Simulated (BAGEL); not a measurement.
# CH4GaNO (SMILES [NH2][GaH][CH]=O): HF/cc-pVDZ (density fitting with qzvpp-jkfit)

Aim: the vertical singlet–triplet gap of CH4GaNO at HF/cc-pVDZ (density fitting with qzvpp-jkfit), from 2 runs. 

The calculation is run with BAGEL 1.2.2.

7 further runs of the same task are left out: 4 that didn't finish, 3 set aside as unsound or not needed.

**1. The system as given**

CH4GaNO has 8 atoms, charge 0, and is taken as a singlet. As SMILES, `[NH2][GaH][CH]=O`. Geometry: a GFN2-xTB relaxation, a rough one for these elements and not checked as a minimum. This is one conformer, not always the lowest.

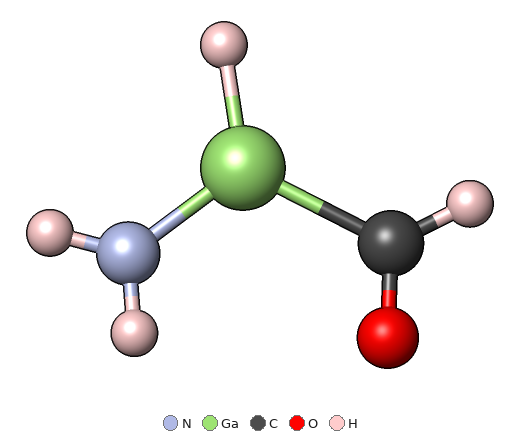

Viewed from a chosen angle; nitrogen light blue, gallium green, carbon dark grey, oxygen red, hydrogen pink.

**2. The energy at HF/cc-pVDZ (density fitting with qzvpp-jkfit)**

File input.json:

```json
{ "bagel": [

{
  "title": "molecule",
  "basis": "cc-pvdz.json",
  "df_basis": "qzvpp-jkfit",
  "angstrom": true,
  "geometry": [
    { "atom": "N", "xyz": [      -0.714580,       1.331450,      -0.545830 ] },
    { "atom": "Ga", "xyz": [       0.687450,       0.334870,       0.011680 ] },
    { "atom": "C", "xyz": [       0.233970,      -1.623620,       0.557810 ] },
    { "atom": "O", "xyz": [      -0.927130,      -1.926780,       0.463820 ] },
    { "atom": "H", "xyz": [      -1.662100,       0.972600,      -0.601100 ] },
    { "atom": "H", "xyz": [      -0.710080,       2.298430,      -0.848980 ] },
    { "atom": "H", "xyz": [       2.125620,       0.995190,       0.044820 ] },
    { "atom": "H", "xyz": [       0.966850,      -2.382140,       0.917780 ] }
  ]
},

{
  "title": "hf"
},

{
  "title": "print",
  "file": "orbitals.molden",
  "orbitals": true
}

]}
```

The basis set cc-pVDZ is read from a file made from the Basis Set Exchange's data (not shown).

Started as:

```sh
$ BAGEL_NUM_THREADS=1 BAGEL input.json > input.out
```

What it wrote:

```text
* using 1 threads per process

  ===============================================================
  ===============================================================

  *** Geometry ***

  { "atom" : "N", "xyz" : [     -1.350360,      2.516076,     -1.031469 ] },
  { "atom" : "Ga", "xyz" : [      1.299092,      0.632813,      0.022072 ] },
  { "atom" : "C", "xyz" : [      0.442139,     -3.068197,      1.054108 ] },
  { "atom" : "O", "xyz" : [     -1.752022,     -3.641087,      0.876493 ] },
  { "atom" : "H", "xyz" : [     -3.140914,      1.837948,     -1.135914 ] },
  { "atom" : "H", "xyz" : [     -1.341857,      4.343403,     -1.604340 ] },
  { "atom" : "H", "xyz" : [      4.016840,      1.880637,      0.084698 ] },
  { "atom" : "H", "xyz" : [      1.827082,     -4.501592,      1.734353 ] },

  Number of auxiliary basis functions:      567

  Since a DF basis is specified, we compute 2- and 3-index integrals:
    o Being stored without compression. Storage requirement is 0.036 GB

  Number of basis functions:       89
  Number of electrons      :       56

    * METHOD: MOLECULE                             0.33

  *** RHF ***

  === Nuclear Repulsion ===
   244.2029083778

      * DIIS with orbital gradients will be used.

  === RHF iteration (cc-pvdz.json) ===
      0      -2092.38015391          0.02008423           0.12
      1      -2092.53515508          0.01724211           0.12
      2      -2092.71307523          0.00172673           0.12
      3      -2092.71573984          0.00086210           0.12
      4      -2092.71634232          0.00025139           0.12
      5      -2092.71642499          0.00009233           0.12
      6      -2092.71644212          0.00004755           0.12
      7      -2092.71644596          0.00001217           0.12
      8      -2092.71644610          0.00000579           0.12
      9      -2092.71644613          0.00000175           0.12
     10      -2092.71644614          0.00000082           0.12
     11      -2092.71644614          0.00000022           0.12
     12      -2092.71644614          0.00000007           0.12
     13      -2092.71644614          0.00000003           0.12
     14      -2092.71644614          0.00000001           0.12
     15      -2092.71644614          0.00000001           0.12
    * SCF iteration converged.

    * Permanent dipole moment:
           (   -0.547708,    -0.511679,     0.075532) a.u.

    * METHOD: HF                                   2.18

    * METHOD: PRINT                                0.01

  ===============================================================
```

Run time: 2.7 s. Hardware: 1 thread of Arm Neoverse V2, shared host; peak memory 0.15 GiB.

**3. The triplet at the same level**

File calc.json:

```json
{ "bagel" : [

{
  "title" : "molecule",
  "basis" : "cc-pvdz.json",
  "df_basis" : "qzvpp-jkfit",
  "angstrom" : true,
  "geometry" : [
    { "atom" : "N", "xyz" : [   -0.714580,    1.331450,   -0.545830 ] },
    { "atom" : "Ga", "xyz" : [    0.687450,    0.334870,    0.011680 ] },
    { "atom" : "C", "xyz" : [    0.233970,   -1.623620,    0.557810 ] },
    { "atom" : "O", "xyz" : [   -0.927130,   -1.926780,    0.463820 ] },
    { "atom" : "H", "xyz" : [   -1.662100,    0.972600,   -0.601100 ] },
    { "atom" : "H", "xyz" : [   -0.710080,    2.298430,   -0.848980 ] },
    { "atom" : "H", "xyz" : [    2.125620,    0.995190,    0.044820 ] },
    { "atom" : "H", "xyz" : [    0.966850,   -2.382140,    0.917780 ] }
  ]
},
{
  "title" : "uhf",
  "charge" : 0,
  "nopen" : 2
},
{
  "title" : "print",
  "file" : "orbitals.molden",
  "orbitals" : true
}

]}
```

The basis set cc-pVDZ is read from a file made from the Basis Set Exchange's data (not shown).

Started as:

```sh
$ BAGEL_NUM_THREADS=1 BAGEL calc.json > calc.out
```

What it wrote:

```text
* using 1 threads per process

  ===============================================================
  ===============================================================

  *** Geometry ***

  { "atom" : "N", "xyz" : [     -1.350360,      2.516076,     -1.031469 ] },
  { "atom" : "Ga", "xyz" : [      1.299092,      0.632813,      0.022072 ] },
  { "atom" : "C", "xyz" : [      0.442139,     -3.068197,      1.054108 ] },
  { "atom" : "O", "xyz" : [     -1.752022,     -3.641087,      0.876493 ] },
  { "atom" : "H", "xyz" : [     -3.140914,      1.837948,     -1.135914 ] },
  { "atom" : "H", "xyz" : [     -1.341857,      4.343403,     -1.604340 ] },
  { "atom" : "H", "xyz" : [      4.016840,      1.880637,      0.084698 ] },
  { "atom" : "H", "xyz" : [      1.827082,     -4.501592,      1.734353 ] },

  Number of auxiliary basis functions:      567

  Since a DF basis is specified, we compute 2- and 3-index integrals:
    o Being stored without compression. Storage requirement is 0.036 GB

  Number of basis functions:       89
  Number of electrons      :       56

    * METHOD: MOLECULE                             0.33

  *** Open-shell HF ***

  === Nuclear Repulsion ===
   244.2029083778

      * DIIS with orbital gradients will be used.

  === UHF iteration (cc-pvdz.json) ===
      0      -2092.27329444          0.03851687           0.23
      1      -2092.45444774          0.03188461           0.24
      2      -2092.54438966          0.02178275           0.24
      3      -2092.64110183          0.00258286           0.23
      4      -2092.64586590          0.00175020           0.23
      5      -2092.64930564          0.00130227           0.23
      6      -2092.65229091          0.00070715           0.23
      7      -2092.65313319          0.00028999           0.23
      8      -2092.65322156          0.00015359           0.24
      9      -2092.65326994          0.00008886           0.24
     10      -2092.65328935          0.00004389           0.24
     11      -2092.65329217          0.00002075           0.24
     12      -2092.65329276          0.00000742           0.24
     13      -2092.65329286          0.00000438           0.24
     14      -2092.65329290          0.00000187           0.23
     15      -2092.65329290          0.00000107           0.23
     16      -2092.65329290          0.00000070           0.23
     17      -2092.65329290          0.00000044           0.23
     18      -2092.65329291          0.00000028           0.23
     19      -2092.65329291          0.00000014           0.24
     20      -2092.65329291          0.00000008           0.24
     21      -2092.65329291          0.00000004           0.23
     22      -2092.65329291          0.00000002           0.23
     23      -2092.65329291          0.00000001           0.23
     24      -2092.65329291          0.00000001           0.23
    * SCF iteration converged.

    * S^2 (UHF) is 2.0223

    * Permanent dipole moment:
           (   -0.242974,    -0.294764,     0.056269) a.u.

    * METHOD: UHF                                  6.13

    * METHOD: PRINT                                0.01

  ===============================================================
```

Wall time 6.9 s (1 thread of Arm Neoverse V2, shared host); peak memory 0.15 GiB.

**4. Outcome**

Level: HF/cc-pVDZ (density fitting with qzvpp-jkfit).

| quantity | value |
| --- | --- |
| singlet: total energy | -2092.71645 Eh |
| singlet: dipole moment | 1.91 D |
| singlet: HOMO energy | -9.72 eV |
| singlet: LUMO energy | 1.57 eV |
| singlet: HOMO–LUMO gap | 11.30 eV |
| triplet: total energy | -2092.65329 Eh |
| triplet: dipole moment | 0.98 D |
| triplet: ⟨S²⟩ | 2.022 |
| vertical energy of the triplet above the singlet | 1.718 eV |

At this shape the triplet lies 1.72 eV (166 kJ/mol) above the singlet.
